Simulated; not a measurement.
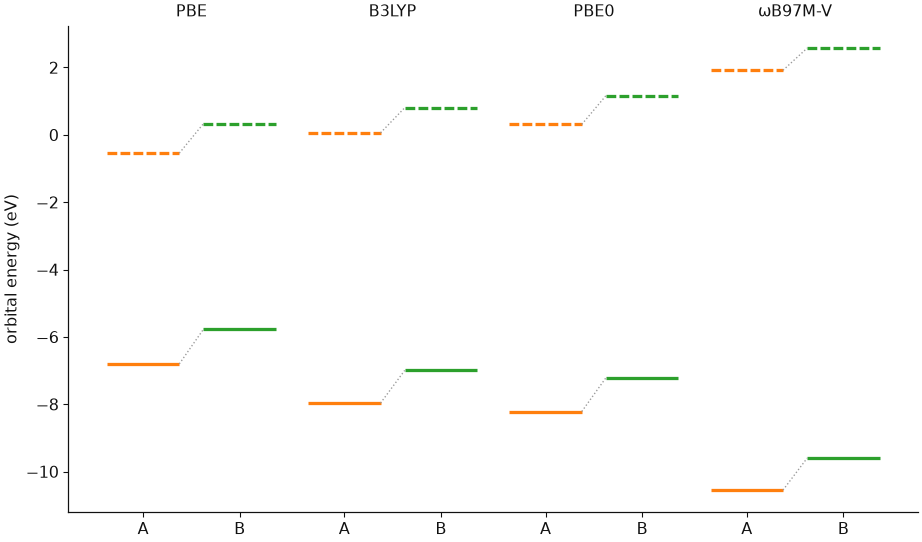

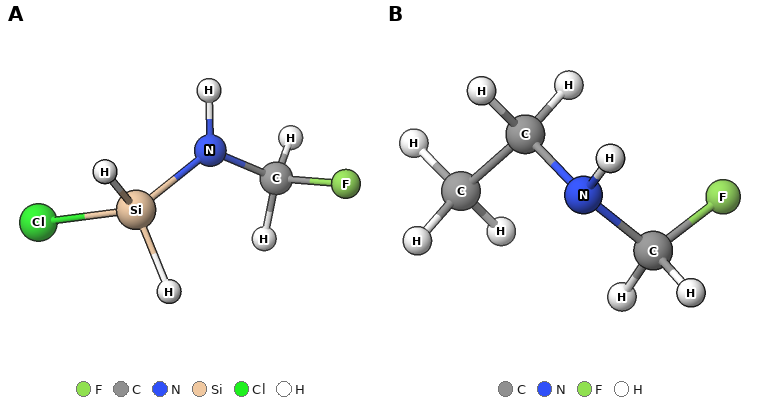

One change: A, CH₅ClFNSi (SMILES FCN[SiH2]Cl), becomes B, C₃H₈FN (SMILES CCNCF). SiH₂Cl (bound through Si) on N is replaced by C₂H₅. HOMO (solid) and LUMO (dashed) computed in def2-TZVPP at PBE0-D4/def2-TZVP geometries, both minima by their frequencies, gas phase. Empty levels above zero depend strongly on the basis.

Q: What does the change do to HOMO and LUMO?

A: PBE: the HOMO rises by 1.03 eV, the LUMO rises by 0.88 eV, and the separation goes from 6.26 to 6.11 eV. B3LYP: the HOMO rises by 0.97 eV, the LUMO rises by 0.74 eV, and the separation goes from 8.03 to 7.80 eV. PBE0: the HOMO rises by 1.00 eV, the LUMO rises by 0.85 eV, and the separation goes from 8.53 to 8.38 eV. ωB97M-V: the HOMO rises by 0.95 eV, the LUMO rises by 0.66 eV, and the separation goes from 12.47 to 12.17 eV.

Q: Do the functionals agree on the effect?

A: They agree on the direction for both levels; the HOMO shift lies between 0.95 and 1.03 eV and the LUMO shift between 0.66 and 0.88 eV, while the separations themselves differ by up to 6.2 eV between functionals.

Note: one conformer of each flexible molecule.
